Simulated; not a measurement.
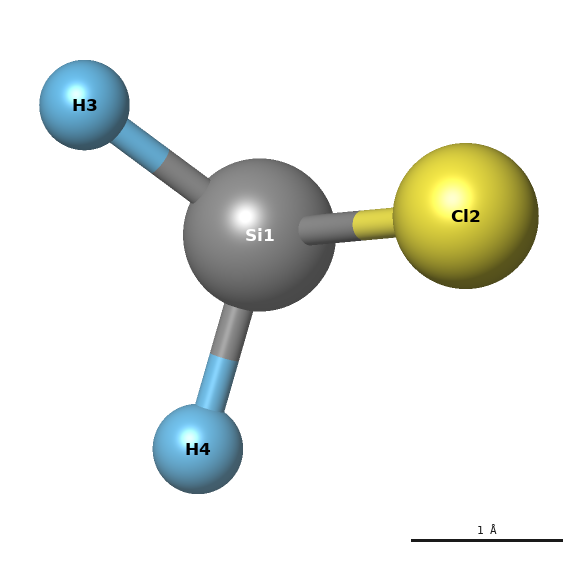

Orthographic view with a scale bar. State: neutral, doublet. The computed structure is the end point of a PBE0-D4/def2-TZVP optimisation.

Give an XYZ file in the frame of the picture: x to the right, y up, z towards the viewer, origin at the mean of the atomic positions.

```xyz
4
ClH2Si
Si   0.05   0.11  -0.43
Cl   1.42   0.23   1.10
H   -1.11   0.97  -0.09
H   -0.36  -1.31  -0.58
```

Cost: the PBE0-D4/def2-TZVP relaxation behind this needed 6 s of wall time on one NVIDIA H100 GPU, with 2 threads (processor not recorded). Shared GPU; development build.
